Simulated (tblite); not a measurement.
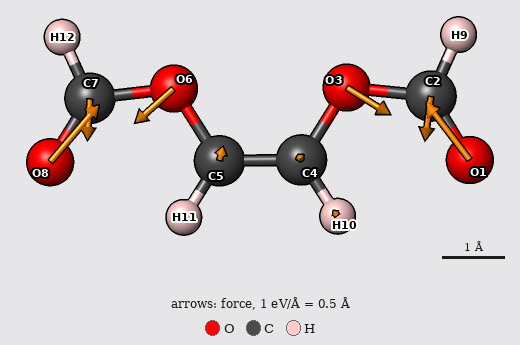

Starting geometry of C$_{4}$H$_{4}$O$_{4}$ with the computed forces as orange arrows. The picture is a ball-and-stick view, seen face on.

Theory: tblite 0.8.0, GFN2-xTB geometry optimisation, gas phase. 

Question: Is this structure relaxed? If not, where do the atoms go?

Answer: It isn't relaxed: the largest force vector, on O8, is 2.51 eV/Å. The final displacements follow the starting forces only in part (cosine between the two patterns 0.40). The energy falls by 3.91 kcal/mol in 29 geometry steps. The largest moves after the best rigid fit, 0.078 Å, are those of H9 and H12. Largest moves by element: H 0.078 Å, O 0.063 Å, C 0.046 Å. Near-neighbour distances that change, for instance: C2–O3 1.379 → 1.333 Å, O6–C7 1.371 → 1.333 Å, C7–O8 1.221 → 1.193 Å, C5–O6 1.392 → 1.374 Å. Among the angles between lasting bonds that change: C5–O6–C7 115.8° → 118.0°. Cost: 0.13 s on 1 thread of Arm Neoverse V1 (shared host).
